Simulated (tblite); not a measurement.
# Run report: C4H6Cl2Si, molecular dynamics

C4H6Cl2Si, SMILES Cl[Si]Cl.CC#CC, computed with GFN2-xTB Langevin dynamics, gas phase (tblite 0.8.0).

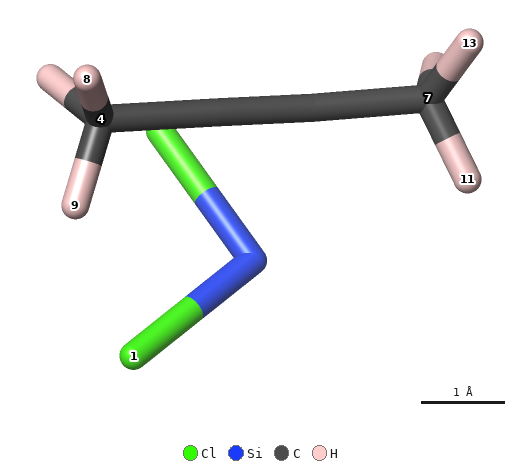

The input geometry (stick view, seen at a tilt; atoms are numbered from 1 in the order of the input).

Input file
```
{"job": {"kind": "md", "xc": "GFN2-xTB", "basis": "xTB", "temperature": 300.0, "steps": 2000}, "charge": 0, "multiplicity": 1, "parts": [{"atoms": "0-2", "charge": 0, "multiplicity": 1}, {"atoms": "3-12", "charge": 0, "multiplicity": 1}]}
Cl    -1.248266    -1.166286     0.744139
Si     0.091846     0.389368     0.710581
Cl     0.360501     0.642530    -1.308260
C     -3.519210     1.199328    -0.892026
C     -2.692265     2.070168    -0.085497
C     -1.982304     2.772916     0.578311
C     -1.162948     3.670581     1.365611
H     -4.480404     1.673343    -1.089224
H     -3.691077     0.257216    -0.371768
H     -3.027339     0.992057    -1.842613
H     -1.031292     3.273856     2.371322
H     -0.183934     3.783004     0.901461
H     -1.640601     4.648179     1.427661
```

The first line tells a small driver script what to run in tblite; the rest is the geometry in Å.

Machine: 1 CPU thread, shared host.

Run as:
```bash
OMP_NUM_THREADS=1 python <driver script> task.json out
```

What the program printed
```
t/fs     T/K      E/eV
    0.0   365.4   -610.62032
   75.0   205.1   -610.30641
  150.0   279.6   -610.40288
  225.0   342.4   -610.38881
  300.0   211.4   -610.00148
  375.0   339.4   -610.24133
  450.0   356.0   -610.18027
  525.0   286.1   -610.16364
  600.0   401.9   -610.28637
  675.0   221.7   -610.16281
  750.0   333.8   -610.28874
  825.0   341.3   -610.28791
  900.0   163.6   -610.20007
  975.0   224.3   -610.42485
```

Trajectory as extended XYZ (Å, eV, eV/Å), 14 frames, from step=0 to step=1950
```
13
Properties=species:S:1:pos:R:3:forces:R:3 step=0 time_fs=0.0 energy=-610.62032 temperature=365.4
Cl    0.6138   -3.0283    0.5511    0.0010  -0.0050   0.0000
Si    1.9539   -1.4727    0.5175   -0.0050   0.0000   0.0020
Cl    2.2226   -1.2195   -1.5013    0.0030  -0.0020  -0.0080
C    -1.6571   -0.6627   -1.0851   -0.0010  -0.0020   0.0000
C    -0.8302    0.2081   -0.2786    0.0060  -0.0030  -0.0060
C    -0.1202    0.9109    0.3853    0.0000   0.0030  -0.0010
C     0.6992    1.8086    1.1726    0.0000   0.0000  -0.0010
H    -2.6183   -0.1887   -1.2823   -0.0040   0.0000  -0.0010
H    -1.8290   -1.6048   -0.5648   -0.0020   0.0000   0.0090
H    -1.1652   -0.8700   -2.0357    0.0050   0.0040   0.0000
H     0.8308    1.4118    2.1783   -0.0030   0.0020  -0.0020
H     1.6782    1.9210    0.7084    0.0020   0.0040   0.0040
H     0.2215    2.7862    1.2346    0.0000   0.0000   0.0040
13
Properties=species:S:1:pos:R:3:forces:R:3 step=150 time_fs=75.0 energy=-610.30641 temperature=205.1
Cl    0.4424   -2.9225    0.5941    0.5470   0.3740   0.1370
Si    1.8003   -1.2717    0.5819   -0.1950  -0.6370  -0.7070
Cl    2.1835   -1.1988   -1.5205   -0.0920  -0.0040   0.6960
C    -1.4647   -0.8119   -0.9962   -1.1340   0.7910   0.6140
C    -0.6728    0.1333   -0.1935    0.3200   0.0530   0.0130
C     0.1081    0.8605    0.3939   -0.8490  -0.5870  -0.5040
C     0.8367    1.8874    1.1273   -0.1490  -1.2080   0.5340
H    -2.5822   -0.6114   -0.8648    1.3620  -0.1150  -0.0220
H    -1.2969   -1.8561   -0.7264    0.1110   0.2820   0.1090
H    -1.2424   -0.6818   -2.0474    0.1380   0.0630  -0.1870
H     0.6778    1.7647    2.1964   -0.6880   0.2890   0.1260
H     1.8882    1.7268    1.0834    0.9810  -0.1190  -0.6830
H     0.6011    2.8542    0.7623   -0.3520   0.8190  -0.1280
13
Properties=species:S:1:pos:R:3:forces:R:3 step=300 time_fs=150.0 energy=-610.40288 temperature=279.6
Cl    0.4380   -2.8094    0.8155    0.5570   0.5090  -0.1490
Si    1.9479   -1.3123    0.6910   -0.3650  -0.5190  -0.4920
Cl    2.2815   -1.1272   -1.3800   -0.1250  -0.1680   0.5990
C    -1.4449   -0.6183   -1.3430    0.1700   0.4630   0.8520
C    -0.6312    0.2724   -0.5036   -0.0400  -0.3500  -0.2310
C     0.0360    1.0096    0.1724   -0.3730  -0.2640   0.0440
C     0.7636    1.8876    1.0475    0.4230   0.9900   0.9870
H    -2.3184   -0.0150   -1.6158    0.1360  -0.3840  -0.3780
H    -1.7870   -1.4692   -0.7306    0.1620   0.2660  -0.2690
H    -0.8716   -0.9910   -2.1988   -0.2880   0.2440   0.1620
H     0.2424    2.0840    2.0437    0.4220  -0.2840  -1.3800
H     1.7556    1.4858    1.2781   -0.1650  -0.2370   0.0780
H     0.9925    2.8514    0.5549   -0.5130  -0.2670   0.1770
13
Properties=species:S:1:pos:R:3:forces:R:3 step=450 time_fs=225.0 energy=-610.38881 temperature=342.4
Cl    0.5547   -2.7084    0.7490    0.3640   0.3690   0.0680
Si    2.0681   -1.2550    0.6953   -0.3720  -0.3910  -0.7310
Cl    2.3817   -1.2346   -1.3960    0.0070   0.0320   0.6280
C    -1.2022   -0.3092   -1.7952   -1.0050   0.0290  -0.1470
C    -0.5203    0.4946   -0.8404    0.1360   0.4920  -0.0630
C    -0.1092    1.2918   -0.0548    0.3830   0.6070   0.3000
C     0.5600    2.1465    0.9055   -0.2680  -0.4370   0.5060
H    -1.8591    0.3196   -2.4181    0.4810  -0.1470  -0.1240
H    -1.8880   -0.9103   -1.2071   -0.0240  -0.6950  -0.1660
H    -0.5022   -0.8882   -2.3824   -0.1360  -0.1640  -0.1290
H     0.6994    1.4737    1.7971    0.1910   1.1020  -0.5040
H     1.5043    2.4877    0.4707   -0.0440  -0.1540   0.3570
H    -0.0527    3.0396    1.1447    0.2880  -0.6420   0.0030
13
Properties=species:S:1:pos:R:3:forces:R:3 step=600 time_fs=300.0 energy=-610.00148 temperature=211.4
Cl    0.5687   -2.5737    0.8200    0.4730   0.5980   0.0340
Si    2.0062   -0.9916    0.6176   -0.4910  -0.7340  -0.5070
Cl    2.5393   -1.4152   -1.3681   -0.0570   0.2000   0.4480
C    -1.0998   -0.2166   -1.7484    1.2360  -2.6800  -1.7110
C    -0.6271    0.6526   -0.8011    2.3240   2.5270   3.0170
C     0.0047    1.2712    0.0294   -0.6310  -0.5460  -1.4020
C     0.3824    2.2232    1.0444   -0.4950   0.8500  -1.0960
H    -1.6743    0.3380   -2.4218   -1.4890   0.3220  -1.0150
H    -1.5740   -1.0312   -1.1993   -0.3420  -0.1610  -0.6860
H    -0.2229   -0.6094   -2.3808   -1.0220   0.1340   0.8470
H     1.4540    2.3056    1.1259    0.2360  -0.4190   0.5640
H     0.0774    3.2480    0.6794   -0.1900  -0.9150   0.7370
H    -0.1859    1.8203    1.8725    0.4480   0.8240   0.7680
13
Properties=species:S:1:pos:R:3:forces:R:3 step=750 time_fs=375.0 energy=-610.24133 temperature=339.4
Cl    0.4612   -2.5647    0.9687    0.6830   0.6980  -0.2480
Si    1.9281   -0.9903    0.6474   -0.3940  -0.7230  -0.2920
Cl    2.6559   -1.4549   -1.2702   -0.3130   0.0770   0.5590
C    -0.9562   -0.1025   -1.6536    2.9480   0.8340  -0.3170
C    -0.5074    0.7628   -0.5529   -0.8580  -0.9380  -0.5840
C    -0.2429    1.5082    0.3425    0.6860   0.2260   0.4890
C     0.1215    2.4528    1.3809   -0.9700  -0.2910   0.9450
H    -1.8686    0.2218   -2.0714   -0.9910   0.1520  -0.2100
H    -0.9081   -1.1596   -1.4345   -0.3070  -0.0520   0.3290
H    -0.1321    0.0804   -2.4195   -0.9780  -0.3460   0.3720
H     1.1804    2.5144    1.6540   -0.1670   0.2040  -0.8200
H    -0.3699    3.3943    1.0701    0.7010  -0.1750   0.4910
H    -0.3348    2.1032    2.3445   -0.0400   0.3340  -0.7140
13
Properties=species:S:1:pos:R:3:forces:R:3 step=900 time_fs=450.0 energy=-610.18027 temperature=356.0
Cl    0.5094   -2.5211    0.8923    0.1430   0.3460   0.0400
Si    1.7568   -0.8892    0.5362    0.0760  -0.6550  -0.5690
Cl    2.5975   -1.6324   -1.2861   -0.2170   0.3550   0.5490
C    -0.8978    0.2049   -1.6787   -1.0570  -0.6240   0.1140
C    -0.4843    1.0211   -0.5412   -0.2790   0.3360   0.5300
C    -0.3439    1.8780    0.3087   -0.0410  -0.8910  -0.5360
C     0.1933    2.6122    1.4287    0.1890  -1.0260   1.8910
H    -1.9917    0.3662   -1.8944    0.9550   0.0000   0.1770
H    -0.7835   -0.9163   -1.5893    0.1270   1.2560   0.4020
H    -0.3202    0.5196   -2.5299    0.1520   0.0760  -0.4600
H     1.1145    2.0704    1.7338   -0.0430   0.5420  -0.4120
H     0.3533    3.6551    1.3088    0.3920   0.7130  -0.8050
H    -0.3779    2.5945    2.3915   -0.3990  -0.4300  -0.9200
13
Properties=species:S:1:pos:R:3:forces:R:3 step=1050 time_fs=525.0 energy=-610.16364 temperature=286.1
Cl    0.2640   -2.3157    0.9644    0.3000   0.2310  -0.3100
Si    1.6677   -0.8953    0.3701    0.0540  -0.2440  -0.1510
Cl    2.3597   -1.5572   -1.5123   -0.3390   0.0470   0.4980
C    -0.9634    0.4619   -1.7097   -3.2350  -0.1250   0.6520
C    -0.6676    1.2135   -0.5270    1.5230   1.2980   1.6500
C    -0.3201    1.9227    0.4011   -0.3580  -0.4570  -0.6250
C     0.0792    2.8249    1.4878    1.3530   0.1130  -0.2230
H    -1.5967    1.0974   -2.3255    0.2200   0.3940  -0.4930
H    -1.7073   -0.3219   -1.4427    0.4780  -0.0600   0.1700
H    -0.2435   -0.0026   -2.3004    1.6340  -0.2900  -0.4420
H     0.9933    2.4904    2.0134   -0.2800  -0.5390  -0.3830
H     0.4130    3.8033    1.1056   -0.5120  -0.2100  -0.3030
H    -0.6172    3.0048    2.2833   -0.8380  -0.1580  -0.0390
13
Properties=species:S:1:pos:R:3:forces:R:3 step=1200 time_fs=600.0 energy=-610.28637 temperature=401.9
Cl    0.0930   -2.1801    0.7329   -0.4850  -0.2790   0.2690
Si    1.6598   -0.9638    0.4467    0.4570   0.0800  -0.5390
Cl    2.0474   -1.5346   -1.5621    0.0880   0.2120   0.3440
C    -1.0507    0.4875   -1.6572    0.4830  -0.8830   0.5590
C    -0.6004    1.2581   -0.5215   -1.0620  -1.6710  -3.5780
C    -0.1520    1.7929    0.4132    1.3520   1.9540   2.9610
C     0.2038    2.5831    1.5610    0.5240   1.1730  -0.5890
H    -1.0734    0.9750   -2.6124   -0.1780   0.5460  -0.0960
H    -1.9847    0.0834   -1.3440   -1.2200  -0.0760  -0.2590
H    -0.4395   -0.4060   -1.7747    0.4360   0.0350  -0.0740
H     1.2442    2.4721    1.8241    0.2280  -0.5270   0.2970
H     0.1235    3.6603    1.3431   -0.2590  -0.2060  -0.2240
H    -0.4690    2.3825    2.3537   -0.3640  -0.3580   0.9270
13
Properties=species:S:1:pos:R:3:forces:R:3 step=1350 time_fs=675.0 energy=-610.16281 temperature=221.7
Cl   -0.0151   -2.0478    0.6699   -0.2440  -0.1760  -0.1360
Si    1.7561   -1.1503    0.2677    0.3460   0.3030   0.7220
Cl    2.0185   -1.2140   -1.7267   -0.0700  -0.1350  -0.5430
C    -1.1853    0.6037   -1.7430    2.6780  -0.0230  -0.1180
C    -0.5367    1.1290   -0.5487   -0.7950   0.6770   1.5400
C    -0.2073    1.6719    0.4838   -0.4550  -1.3190  -1.5520
C     0.3482    2.2341    1.6712    0.1620   0.3550   0.6930
H    -1.1172    1.4201   -2.4473    0.1010   0.0730  -0.6770
H    -2.2092    0.3251   -1.7119   -0.5030  -0.5750   0.5990
H    -0.4412   -0.2063   -2.0169   -1.4110   0.5110  -0.3470
H     1.1952    1.6414    2.0877   -0.7760   0.4740  -0.2170
H     0.6339    3.2352    1.4220    0.9770   0.6590  -0.2770
H    -0.4425    2.4646    2.3898   -0.0130  -0.8230   0.3130
13
Properties=species:S:1:pos:R:3:forces:R:3 step=1500 time_fs=750.0 energy=-610.28874 temperature=333.8
Cl    0.2360   -1.9525    0.6352   -0.7500  -0.5220   0.0770
Si    1.8657   -0.9474    0.1014    0.9090   0.5350   0.5750
Cl    1.8745   -0.8758   -1.9047   -0.0540  -0.1210  -0.6440
C    -1.1613    0.7696   -1.9041    0.2190   1.0530   0.2990
C    -0.5432    1.1036   -0.5932    0.1600   0.6150   1.1440
C    -0.2047    1.4306    0.5376    0.0610  -0.3690  -1.6580
C     0.2843    1.8344    1.8601   -1.0940   0.2670   0.7150
H    -1.2910    1.7063   -2.5470    0.2720  -1.0930   0.9250
H    -2.1597    0.3766   -1.6804    0.2220  -0.0710  -0.2620
H    -0.5609    0.0445   -2.4808   -0.3220   0.3360   0.4380
H     0.8282    1.0772    2.4208    0.0560  -0.3820  -0.4470
H     0.8989    2.7385    1.9110   -0.0960  -0.1250  -0.6550
H    -0.6093    2.0607    2.4975    0.4170  -0.1230  -0.5060
13
Properties=species:S:1:pos:R:3:forces:R:3 step=1650 time_fs=825.0 energy=-610.28791 temperature=341.3
Cl    0.5417   -1.7466    0.6415   -0.2680  -0.2640   0.0730
Si    2.1697   -0.7883   -0.0643    0.3670   0.2000   0.1480
Cl    1.8512   -0.7480   -2.0741   -0.0510  -0.0390  -0.2210
C    -1.3886    0.9203   -1.8668   -1.0970  -0.4170   1.1330
C    -0.9901    1.1540   -0.4797    0.7860  -0.4080   1.0060
C    -0.5076    1.2469    0.6312   -0.6650   0.5040  -1.4340
C     0.1305    1.5949    1.8804    1.8310  -1.1540   0.2040
H    -1.2522    1.8659   -2.3460   -0.5760   0.5180  -0.5690
H    -2.4037    0.4483   -1.9248    0.4860   1.0090   0.0710
H    -0.7862    0.2160   -2.3810    1.0390  -0.6880  -0.1620
H    -0.0425    0.8112    2.6369   -0.1150   0.2350  -0.2330
H     1.2700    1.5719    1.7010   -1.4130   0.1770   0.1990
H    -0.1195    2.5463    2.3168   -0.3220   0.3270  -0.2140
13
Properties=species:S:1:pos:R:3:forces:R:3 step=1800 time_fs=900.0 energy=-610.20007 temperature=163.6
Cl    0.8077   -1.8427    0.5836   -0.3160  -0.2760   0.1460
Si    2.2967   -0.8096   -0.3068    0.5140   0.2700   0.5180
Cl    1.7709   -0.8225   -2.2360   -0.2200  -0.0260  -0.6770
C    -1.8149    0.8620   -1.5114   -1.1120  -0.2410  -1.6570
C    -1.1080    1.0432   -0.3008   -2.5970  -0.9980  -4.4090
C    -0.5405    1.1910    0.6896    2.6970   1.1960   4.6140
C     0.2018    1.5301    1.8665   -2.0180   0.8250   0.9330
H    -2.1641    1.8393   -1.8495    0.2220   0.1160  -0.2420
H    -2.7290    0.2647   -1.4592    0.0380  -0.1510   0.5910
H    -1.2406    0.3714   -2.3082    0.2620   0.3370   0.2460
H    -0.4326    1.3311    2.7508    0.4000  -0.0690  -0.2360
H     1.0584    0.9706    1.8668    2.1680  -1.4790   0.3920
H     0.4756    2.5714    1.9076   -0.0370   0.4950  -0.2200
13
Properties=species:S:1:pos:R:3:forces:R:3 step=1950 time_fs=975.0 energy=-610.42485 temperature=224.3
Cl    0.9631   -2.0258    0.6432    0.1850   0.1350  -0.2640
Si    2.4321   -0.9442   -0.3552   -0.0790  -0.0440   0.4390
Cl    1.8746   -1.0323   -2.3015   -0.1580  -0.0680  -0.1580
C    -1.8305    0.7518   -1.2620   -1.0600  -0.6520  -1.3420
C    -0.9864    1.0577   -0.1604    0.8330   0.5930   1.9000
C    -0.2996    1.2589    0.8182   -1.1200  -0.0250  -1.4470
C     0.3721    1.5024    2.0675    1.0170  -0.9910  -0.2330
H    -2.5609    1.5232   -1.5917    0.7830   0.0130   0.4530
H    -2.4760   -0.1248   -1.0606    0.4180   0.1480   0.1860
H    -1.2025    0.4872   -2.1192   -0.1150   0.0860  -0.0810
H    -0.2720    1.1174    2.8422   -0.0980   0.0530   0.4630
H     1.3232    0.9155    2.0776   -0.5260   0.3840   0.0900
H     0.6158    2.5380    2.2293   -0.0780   0.3670  -0.0070
```

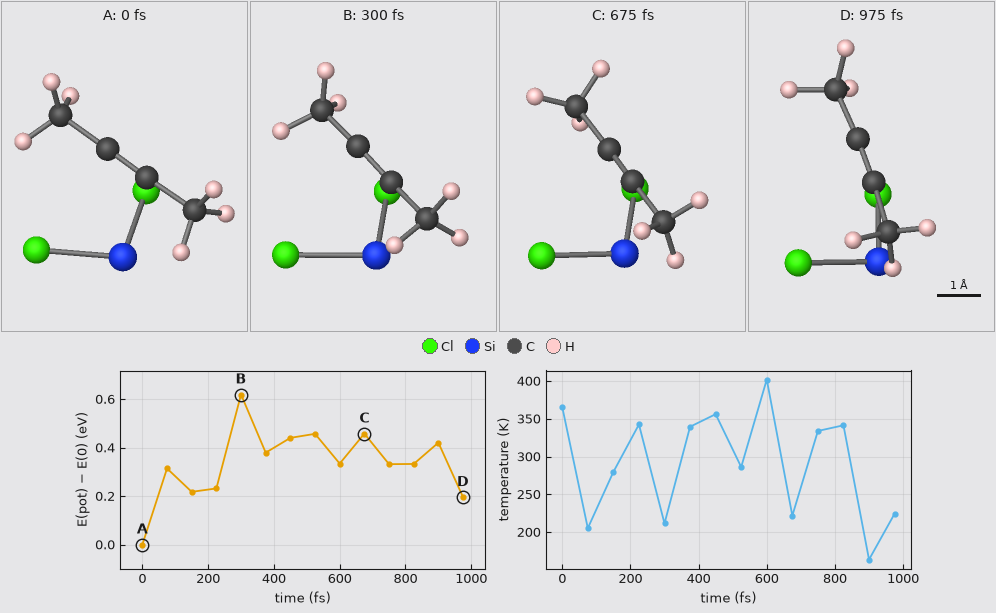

Frames of the molecular dynamics (ball-and-stick, seen at a tilt) above the curves, on which the letters mark them. The trajectory kept here has 14 frames over 975 fs. The temperature starts at 365 K, ranges from 164 to 402 K and averages 282 K over the second half. The potential energy ends 0.195 eV above its first value. After an unweighted best fit of the last frame on the first, the root-mean-square displacement is 0.74 Å, and Cl1 has moved furthest (1.51 Å).

Results in brief

| quantity | value |
| --- | --- |
| outcome | finished |
| mean temperature over the second half | 282 K |
| trajectory | 14 frames kept, 975 fs |
| wall time | 17 s |
| peak memory | 0.26 GiB |

Hardware used: one thread of Arm Neoverse V1. The machine was shared with other jobs.
